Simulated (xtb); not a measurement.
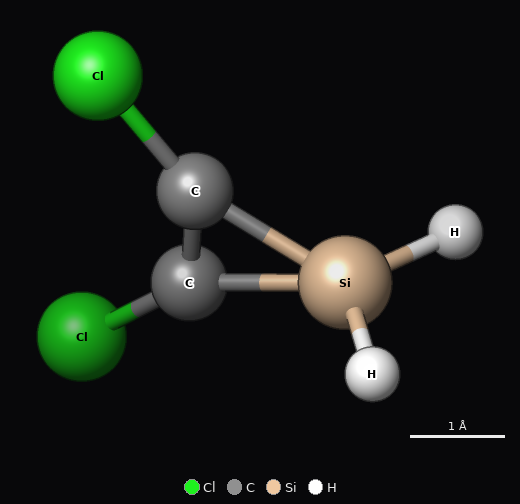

The input geometry (ball-and-stick view, seen at a tilt). Bond lengths as drawn: C–C 1.34 Å, C–Cl 1.71 Å, C–Si 1.88 Å and H–Si 1.45 Å.

Frequency calculation, with input and output: C₂H₂Cl₂Si

C₂H₂Cl₂Si, SMILES ClC1=C(Cl)[SiH2]1, computed with GFN2-xTB (xtb 6.7.1).

The geometry was optimised with GFN2-xTB.

**Input (start.xyz)**
```
7
start
Cl    -0.30135000    -1.73628900     1.95870700
C     -0.10461300    -0.61432700     0.68761700
C      0.35983700    -0.64129500    -0.56597600
Cl     1.02279400    -1.81336200    -1.61486500
Si    -0.22118400     1.08802300    -0.10536400
H     -1.49700700     1.59157400    -0.58916900
H      0.74152400     2.12566700     0.22906100
```

**File xtb.inp**
```
$hess
   sccacc=100
$end
```

Launched with:
```bash
xtb --chrg 0 --hess -I xtb.inp -- start.xyz | tee run.log
```

**Output**
```
* xtb version 6.7.1
   ID    Z sym.   atoms
    1   17 Cl     1, 4
    2    6 C      2, 3
    3   14 Si     5
    4    1 H      6, 7

           -------------------------------------------------
          |                Calculation Setup                |
           -------------------------------------------------

          program call               : xtb --chrg 0 --hess -I xtb.inp -- start.xyz
          coordinate file            : start.xyz
          omp threads                :                     1

           -------------------------------------------------
          |                 G F N 2 - x T B                 |
           -------------------------------------------------

      * Hamiltonian:
        H0-scaling (s, p, d)           1.850000    2.230000    2.230000
        zeta-weighting                 0.500000
      * Dispersion:
        s8                             2.700000
        a1                             0.520000
        a2                             5.000000
        s9                             5.000000
      * Repulsion:
        kExp                           1.500000    1.000000
        rExp                           1.000000
      * Coulomb:
        alpha                          2.000000
        third order                    shell-resolved
        anisotropic                    true
        a3                             3.000000
        a5                             4.000000
        cn-shift                       1.200000
        cn-exp                         4.000000
        max-rad                        5.000000

          ...................................................
          :                      SETUP                      :
          :.................................................:
          :  # basis functions                  40          :
          :  # atomic orbitals                  37          :
          :  # shells                           15          :
          :  # electrons                        28          :
          :  max. iterations                   250          :
          :  Hamiltonian                  GFN2-xTB          :
          :  restarted?                      false          :
          :  GBSA solvation                  false          :
          :  PC potential                    false          :
          :  electronic temp.          300.0000000     K    :
          :  accuracy                    1.0000000          :
          :  -> integral cutoff          0.2500000E+02      :
          :  -> integral neglect         0.1000000E-07      :
          :  -> SCF convergence          0.1000000E-05 Eh   :
          :  -> wf. convergence          0.1000000E-03 e    :
          :  Broyden damping             0.4000000          :
          :  net charge                          0          :
          :  unpaired electrons                  0          :
          ...................................................

 iter      E             dE          RMSdq      gap      omega  full diag
   1    -16.0805070 -0.160805E+02  0.694E+00    4.05       0.0  T
   2    -16.1300604 -0.495534E-01  0.396E+00    3.06       1.0  T
   3    -16.1298616  0.198733E-03  0.317E+00    3.80       1.0  T
   4    -16.1482172 -0.183555E-01  0.681E-01    3.50       1.0  T
   5    -16.1480382  0.178998E-03  0.570E-01    3.55       1.0  T
   6    -16.1484731 -0.434970E-03  0.128E-01    3.50       1.0  T
   7    -16.1485016 -0.284105E-04  0.593E-02    3.49       1.0  T
   8    -16.1485075 -0.591652E-05  0.363E-02    3.50       1.0  T
   9    -16.1485092 -0.174888E-05  0.255E-02    3.49       1.5  T
  10    -16.1485109 -0.163542E-05  0.127E-02    3.49       3.0  T
  11    -16.1485112 -0.367542E-06  0.467E-03    3.49       8.1  T
  12    -16.1485113 -0.365141E-07  0.229E-03    3.49      16.5  T
  13    -16.1485113 -0.592972E-08  0.104E-03    3.49      36.3  T
  14    -16.1485113 -0.203380E-08  0.687E-04    3.49      55.0  T
  15    -16.1485113 -0.177920E-08  0.910E-05    3.49     415.2  T

   *** convergence criteria satisfied after 15 iterations ***

         #    Occupation            Energy/Eh            Energy/eV
      -------------------------------------------------------------
         1        2.0000           -1.0527645             -28.6472
       ...           ...                  ...                  ...
         8        2.0000           -0.4770575             -12.9814
         9        2.0000           -0.4559747             -12.4077
        10        2.0000           -0.4417533             -12.0207
        11        2.0000           -0.4412116             -12.0060
        12        2.0000           -0.3957346             -10.7685
        13        2.0000           -0.3875335             -10.5453
        14        2.0000           -0.3838438             -10.4449 (HOMO)
        15                         -0.2556089              -6.9555 (LUMO)
        16                         -0.2358705              -6.4184
        17                         -0.2020427              -5.4979
        18                         -0.1606593              -4.3718
        19                         -0.1445399              -3.9331
       ...                                ...                  ...
        37                          0.7204378              19.6041
      -------------------------------------------------------------
                  HL-Gap            0.1282349 Eh            3.4894 eV
             Fermi-level           -0.3197263 Eh           -8.7002 eV

 SCC (total)                   0 d,  0 h,  0 min,  0.008 sec
 SCC setup                      ...        0 min,  0.000 sec (  1.082%)
 Dispersion                     ...        0 min,  0.000 sec (  0.371%)
 classical contributions        ...        0 min,  0.000 sec (  0.147%)
 integral evaluation            ...        0 min,  0.001 sec ( 14.474%)
 iterations                     ...        0 min,  0.005 sec ( 57.262%)
 molecular gradient             ...        0 min,  0.002 sec ( 25.459%)
 printout                       ...        0 min,  0.000 sec (  1.095%)

         :::::::::::::::::::::::::::::::::::::::::::::::::::::
         ::                     SUMMARY                     ::
         :::::::::::::::::::::::::::::::::::::::::::::::::::::
         :: total energy             -16.040710109364 Eh    ::
         :: gradient norm              0.000042893337 Eh/a0 ::
         :: HOMO-LUMO gap              3.489448628129 eV    ::
         ::.................................................::
         :: SCC energy               -16.148505688807 Eh    ::
         :: -> isotropic ES            0.019280264287 Eh    ::
         :: -> anisotropic ES         -0.000776298380 Eh    ::
         :: -> anisotropic XC          0.001658793021 Eh    ::
         :: -> dispersion             -0.005815254870 Eh    ::
         :: repulsion energy           0.107795579442 Eh    ::
         :: add. restraining           0.000000000000 Eh    ::
         :: total charge               0.000000000000 e     ::
         :::::::::::::::::::::::::::::::::::::::::::::::::::::

           -------------------------------------------------
          |                Numerical Hessian                |
           -------------------------------------------------
step length          :   0.00500
SCC accuracy         : 100.00000
Hessian scale factor :   1.00000
frozen atoms in %    :   0.00000    0
RMS gradient         :   0.00004
estimated CPU  time      0.00 min

writing file <hessian>.

 projected vibrational frequencies (cm⁻¹)
eigval :       -0.00    -0.00    -0.00     0.00     0.00     0.00
eigval :      133.53   184.50   248.02   313.50   398.09   455.45
eigval :      487.57   511.08   560.37   777.53   869.80   902.24
eigval :     1592.93  2326.95  2331.04
           -------------------------------------------------
          |                Property Printout                |
           -------------------------------------------------

    * Orbital Energies and Occupations

         #    Occupation            Energy/Eh            Energy/eV
      -------------------------------------------------------------
         1        2.0000           -1.0527647             -28.6472
         2        2.0000           -1.0526040             -28.6428
         3        2.0000           -0.7600025             -20.6807
         4        2.0000           -0.6026229             -16.3982
         5        2.0000           -0.5478500             -14.9078
         6        2.0000           -0.5097120             -13.8700
         7        2.0000           -0.4865600             -13.2400
         8        2.0000           -0.4770575             -12.9814
         9        2.0000           -0.4559745             -12.4077
        10        2.0000           -0.4417534             -12.0207
        11        2.0000           -0.4412117             -12.0060
        12        2.0000           -0.3957346             -10.7685
        13        2.0000           -0.3875336             -10.5453
        14        2.0000           -0.3838436             -10.4449 (HOMO)
        15                         -0.2556083              -6.9555 (LUMO)
        16                         -0.2358704              -6.4184
        17                         -0.2020422              -5.4978
        18                         -0.1606591              -4.3718
        19                         -0.1445394              -3.9331
        20                         -0.1120746              -3.0497
        21                         -0.1065420              -2.8992
        22                         -0.0993824              -2.7043
        23                          0.0039714               0.1081
        24                          0.0224563               0.6111
        25                          0.0224701               0.6114
       ...                                ...                  ...
        37                          0.7204382              19.6041
      -------------------------------------------------------------
                  HL-Gap            0.1282352 Eh            3.4895 eV
             Fermi-level           -0.3197259 Eh           -8.7002 eV

     #   Z          covCN         q      C6AA      α(0)
     1  17 Cl       0.901    -0.148   103.748    15.583
     2   6 C        2.758    -0.028    28.682     8.770
     3   6 C        2.758    -0.028    28.682     8.770
     4  17 Cl       0.901    -0.148   103.749    15.583
     5  14 Si       3.597     0.422   100.076    19.216
     6   1 H        0.921    -0.035     3.753     3.030
     7   1 H        0.921    -0.035     3.753     3.030

 Mol. C6AA /au·bohr⁶  :       2003.574179
 Mol. C8AA /au·bohr⁸  :      81642.398060
 Mol. α(0) /au        :         73.981329

Wiberg/Mayer (AO) data.
largest (>0.10) Wiberg bond orders for each atom

 ---------------------------------------------------------------------------
     #   Z sym  total        # sym  WBO       # sym  WBO       # sym  WBO
 ---------------------------------------------------------------------------
     1  17 Cl   1.193 --     2 C    0.989     3 C    0.102
     2   6 C    3.845 --     3 C    1.786     1 Cl   0.989     5 Si   0.902
                             4 Cl   0.102
     3   6 C    3.845 --     2 C    1.786     4 Cl   0.989     5 Si   0.902
                             1 Cl   0.102
     4  17 Cl   1.193 --     3 C    0.989     2 C    0.102
     5  14 Si   3.731 --     3 C    0.902     2 C    0.902     7 H    0.876
                             6 H    0.876
     6   1 H    0.999 --     5 Si   0.876
     7   1 H    0.999 --     5 Si   0.876
 ---------------------------------------------------------------------------

Topologies differ in total number of bonds
Writing topology from bond orders to xtbtopo.mol

molecular dipole:
                 x           y           z       tot (Debye)
 q only:       -0.341       1.678      -0.162
   full:       -0.243       1.196      -0.116       3.117
molecular quadrupole (traceless):
                xx          xy          yy          xz          yz          zz
 q only:        2.118       0.687      -0.306       1.669       0.208      -1.812
  q+dip:        0.871      -0.046       1.800       1.524      -0.126      -2.671
Molecule has the following symmetry elements: (C2) 2*(sigma)
It seems to be the C2v point group
   full:        0.709      -0.035       1.451       1.234      -0.101      -2.160

           -------------------------------------------------
          |               Frequency Printout                |
           -------------------------------------------------
 projected vibrational frequencies (cm⁻¹)
eigval :       -0.00    -0.00    -0.00     0.00     0.00     0.00
eigval :      133.53   184.50   248.02   313.50   398.09   455.45
eigval :      487.57   511.08   560.37   777.53   869.80   902.24
eigval :     1592.93  2326.95  2331.04
 reduced masses (amu)
   1: 25.64   2: 29.91   3: 32.65   4: 32.52   5: 31.45   6: 27.87   7: 32.71   8: 14.59
   9: 26.26  10:  1.45  11: 12.90  12: 30.70  13:  4.28  14:  7.54  15: 16.09  16:  2.22
  17: 13.42  18: 16.81  19: 12.27  20:  2.24  21:  1.55
 IR intensities (km·mol⁻¹)
   1:  8.40   2:  0.80   3:  1.33   4:  1.20   5:  3.21   6: 10.12   7:  1.29   8: 15.39
   9:  0.06  10:  0.04  11:  1.90  12: 28.63  13: 85.57  14:458.09  15:  1.51  16:475.42
  17:394.95  18: 16.38  19: 31.60  20:303.34  21:572.21
 Raman intensities (Ä⁴*amu⁻¹)
   1:  0.00   2:  0.00   3:  0.00   4:  0.00   5:  0.00   6:  0.00   7:  0.00   8:  0.00
   9:  0.00  10:  0.00  11:  0.00  12:  0.00  13:  0.00  14:  0.00  15:  0.00  16:  0.00
  17:  0.00  18:  0.00  19:  0.00  20:  0.00  21:  0.00
 output can be read by thermo (or use thermo option).
 writing <g98.out> molden fake output.
 recommended (thermochemical) frequency scaling factor: 1.0
           -------------------------------------------------
          |             Thermodynamic Functions             |
           -------------------------------------------------

c2v symmetry found (for desy threshold:  0.10E+00) used in thermo

          ...................................................
          :                      SETUP                      :
          :.................................................:
          :  # frequencies                          15      :
          :  # imaginary freq.                       0      :
          :  linear?                             false      :
          :  only rotor calc.                    false      :
          :  symmetry                              c2v      :
          :  rotational number                       2      :
          :  scaling factor                  1.0000000      :
          :  rotor cutoff                   50.0000000 cm⁻¹ :
          :  imag. cutoff                  -20.0000000 cm⁻¹ :
          :.................................................:

    mode    ω/cm⁻¹     T·S(HO)/kcal·mol⁻¹    T·S(FR)/kcal·mol⁻¹   T·S(vib)
   ------------------------------------------------------------------------
       1    133.53    -0.86300 ( 98.07%)    -0.76542 (  1.93%)    -0.86112
       2    184.50    -0.68049 ( 99.46%)    -0.66968 (  0.54%)    -0.68043
       3    248.02    -0.52015 ( 99.84%)    -0.58206 (  0.16%)    -0.52026
   ------------------------------------------------------------------------

   temp. (K)  partition function   enthalpy   heat capacity  entropy
                                   cal/mol     cal/K/mol   cal/K/mol   J/K/mol
 298.15  VIB   11.8                 2231.809     15.403     12.384
         ROT  0.188E+06              888.752      2.981     27.115
         INT  0.222E+07             3120.561     18.383     39.499
         TR   0.135E+28             1481.254      4.968     40.366
         TOT                        4601.8152    23.3516    79.8645   334.1532

       T/K    H(0)-H(T)+PV         H(T)/Eh          T*S/Eh         G(T)/Eh
   ------------------------------------------------------------------------
    298.15    0.733346E-02    0.348824E-01    0.379462E-01   -0.306382E-02
   ------------------------------------------------------------------------

         :::::::::::::::::::::::::::::::::::::::::::::::::::::
         ::                  THERMODYNAMIC                  ::
         :::::::::::::::::::::::::::::::::::::::::::::::::::::
         :: total free energy         -16.043773933025 Eh   ::
         ::.................................................::
         :: total energy              -16.040710109390 Eh   ::
         :: zero point energy           0.027548936596 Eh   ::
         :: G(RRHO) w/o ZPVE           -0.030612760231 Eh   ::
         :: G(RRHO) contrib.           -0.003063823635 Eh   ::
         :::::::::::::::::::::::::::::::::::::::::::::::::::::

           -------------------------------------------------
          | TOTAL ENERGY              -16.040710109390 Eh   |
          | TOTAL ENTHALPY            -16.005827713542 Eh   |
          | TOTAL FREE ENERGY         -16.043773933025 Eh   |
          | GRADIENT NORM               0.000042964857 Eh/α |
          | HOMO-LUMO GAP               3.489458589251 eV   |
           -------------------------------------------------
########################################################################
[WARNING] Runtime exception occurred
-2- hessian_numhess: Hessian element  6 3  is not symmetric:  -9.441140E-02  -8.350360E-02
-1- hessian_numhess: Hessian element  3 6  is not symmetric:  -8.350360E-02  -9.441140E-02
########################################################################

------------------------------------------------------------------------
------------------------------------------------------------------------
 total:
 *  cpu-time:     0 d,  0 h,  0 min,  0.201 sec
 * ratio c/w:     1.000 speedup
 SCF:
 *  cpu-time:     0 d,  0 h,  0 min,  0.008 sec
 * ratio c/w:     0.996 speedup
 analytical hessian:
 *  cpu-time:     0 d,  0 h,  0 min,  0.180 sec
 * ratio c/w:     1.000 speedup
```

**File vibspectrum**
```
$vibrational spectrum
#  mode     symmetry     wave number   IR intensity    selection rules
#                         cm**(-1)      (km*mol⁻¹)        IR
     1                      -0.00         0.00000          -
     2                      -0.00         0.00000          -
     3                      -0.00         0.00000          -
     4                       0.00         0.00000          -
     5                       0.00         0.00000          -
     6                       0.00         0.00000          -
     7        a            133.53         1.29174         YES
     8        a            184.50        15.38883         YES
     9        a            248.02         0.06273         YES
    10        a            313.50         0.03601         YES
    11        a            398.09         1.89642         YES
    12        a            455.45        28.63058         YES
    13        a            487.57        85.56688         YES
    14        a            511.08       458.08978         YES
    15        a            560.37         1.50874         YES
    16        a            777.53       475.42379         YES
    17        a            869.80       394.94601         YES
    18        a            902.24        16.37744         YES
    19        a           1592.93        31.59942         YES
    20        a           2326.95       303.33931         YES
    21        a           2331.04       572.20731         YES
$end
```

**Standard error**
```
normal termination of xtb
```

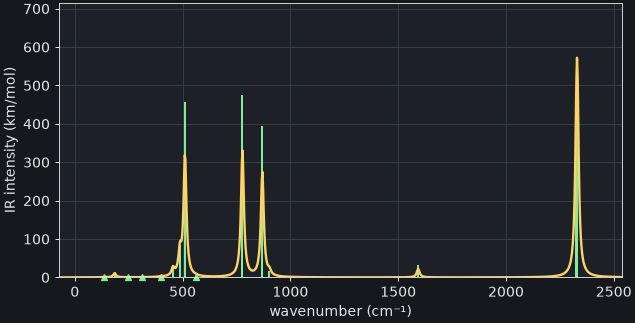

Harmonic infrared spectrum, unscaled: sticks (degenerate modes added up, dark ones marked on the axis) with a Lorentzian envelope of 16 cm⁻¹ full width, scaled to the tallest stick. 15 modes from 134 to 2331 cm⁻¹, none imaginary. The strongest line is at 2331 cm⁻¹ (572 km/mol). All modes, in cm⁻¹ (km/mol): 134 (1.3), 184 (15.4), 248 (0.1), 314 (0.0), 398 (1.9), 455 (29), 488 (86), 511 (458), 560 (1.5), 778 (475), 870 (395), 902 (16.4), 1593 (32), 2327 (303), 2331 (572).

**Results in brief**

| quantity | value |
| --- | --- |
| outcome | converged |
| electrons treated | 28 |
| total energy | −16.040710 hartree |
| dispersion energy | −0.005815 hartree |
| basis functions | 40 |
| HOMO | −10.44 eV |
| LUMO | −6.96 eV |
| zero-point energy | 0.027549 hartree |
| dipole moment | 3.12 D |
| wavenumbers, lowest and highest | 134 and 2331 cm⁻¹ |
| hardware | 1 thread of Intel Xeon @ 2.70GHz, 189 GiB of memory available, shared host |
| peak memory | 0.071 GiB |

**Notes**

Settings chosen away from the usual ones: method = gfn2-xtb; task = frequencies; x = {"hess_scc_accuracy": 100}; geo = {"prev": "A"}. These settings are looser than, or depart from, a standard set-up, so the numbers are not reference values for this system. Notes on the run: -2- hessian_numhess: Hessian element 6 3 is not symmetric: -9.441140E-02 -8.350360E-02; -1- hessian_numhess: Hessian element 3 6 is not symmetric: -8.350360E-02 -9.441140E-02.
